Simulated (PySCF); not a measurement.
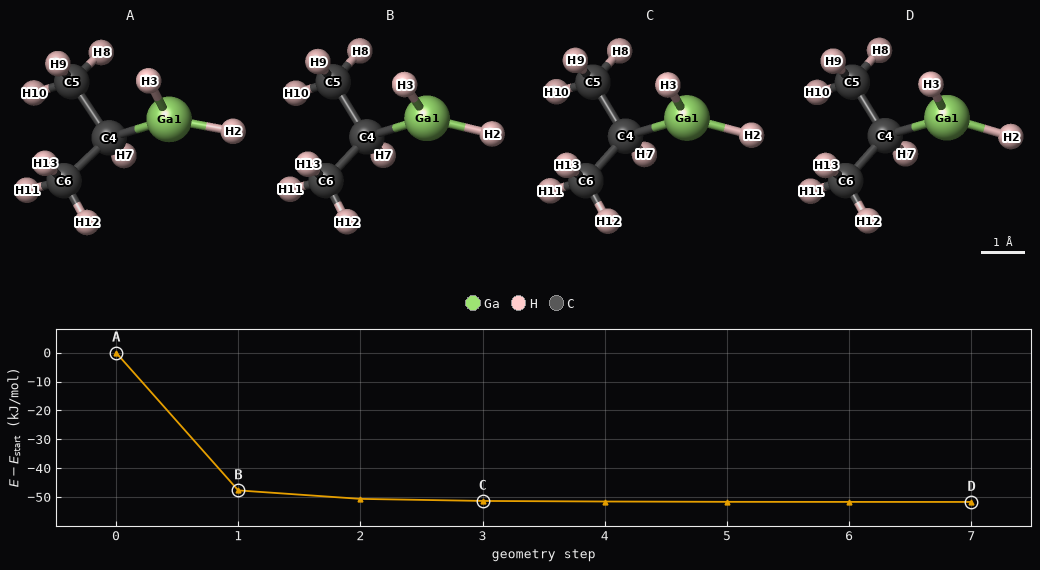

Frames of a relaxation of C3H9Ga, marked on the history of the run. The picture is a ball-and-stick view, seen from a free direction.

The start comes from GFN2-xTB. Its atoms were then displaced at random by about 0.03 Å.

Level of theory: PBE0-D3(BJ)/def2-SVP geometry optimisation, gas phase (PySCF). 

What happens along the run?

Answer. The atom that moves furthest after the best rigid fit is H2 (0.20 Å). Largest moves by element: H 0.20 Å, C 0.13 Å, Ga 0.09 Å. Near-neighbour distances that change, for instance: Ga1–H3 1.719 → 1.580 Å, C4–C5 1.621 → 1.527 Å, C4–C6 1.596 → 1.529 Å, Ga1–H2 1.528 → 1.578 Å. Bond angles that change, for instance: H2–Ga1–C4 131.1° → 122.6°, H8–C5–H10 114.8° → 107.1°, Ga1–C4–H7 115.1° → 107.4°. Over 7 geometry steps the energy falls by 51.7 kJ/mol. From step 0 to 1: H3 moves most (0.16 Å), energy −47.7 kJ/mol. From step 1 to 3: H3 moves most (0.10 Å), energy −3.66 kJ/mol. From step 3 to 7: H3 moves most (0.08 Å), energy −0.35 kJ/mol.

Timing: the PBE0-D3(BJ)/def2-SVP geometry optimisation behind this (13 atoms in its input) took 45 s of wall time on one thread of Arm Neoverse V1, with a peak memory of 0.47 GiB. The host was shared, so the time is rough.
